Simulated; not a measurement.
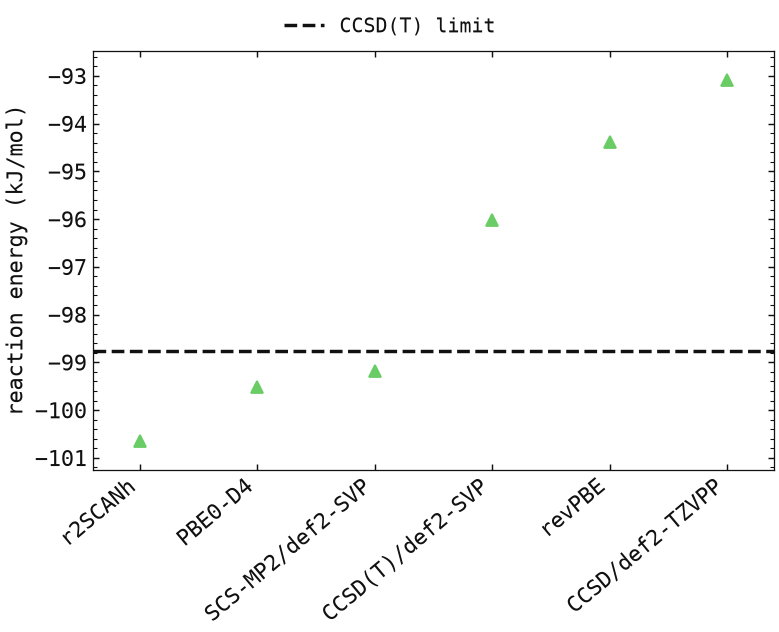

Electronic reaction energy of CH₇NSn (N[CH2][SnH3]) + AlH₃S ([AlH2][SH]) → AlSnH₅S ([AlH2][S][SnH3]) + CH₅N (CN) (SMILES in brackets) at several levels (functionals in def2-TZVPP unless a basis is named), isolated molecules at PBE0-D4 triple-zeta geometries, minima by their frequencies, no zero-point or thermal terms. The line is frozen-core CCSD(T) at the basis limit (MP2 extrapolated from triple and quadruple zeta, plus CCSD(T) less MP2 in a smaller set). No dispersion term is added to r2SCANh and revPBE. The distance of SCS-MP2/def2-SVP, CCSD(T)/def2-SVP and CCSD/def2-TZVPP to the limit includes basis error. Core potentials past Kr. The limit lies 5.9 kJ/mol from CCSD(T)/def2-TZVPP, so the line itself is uncertain by a part of that.

> What range do the values span, the line included?

From −100.6 kJ/mol (r2SCANh) to −93.1 kJ/mol (CCSD/def2-TZVPP).

> Which level comes closest to the line (CCSD(T) limit), and which misses most?

Closest SCS-MP2/def2-SVP (−99.2 kJ/mol), against −98.8 kJ/mol; farthest CCSD/def2-TZVPP (−93.1 kJ/mol).

Note: outer-core shells are correlated without core-valence functions, which makes the correlated values less sure; spin-orbit coupling is left out, and with Sn it can shift these values.
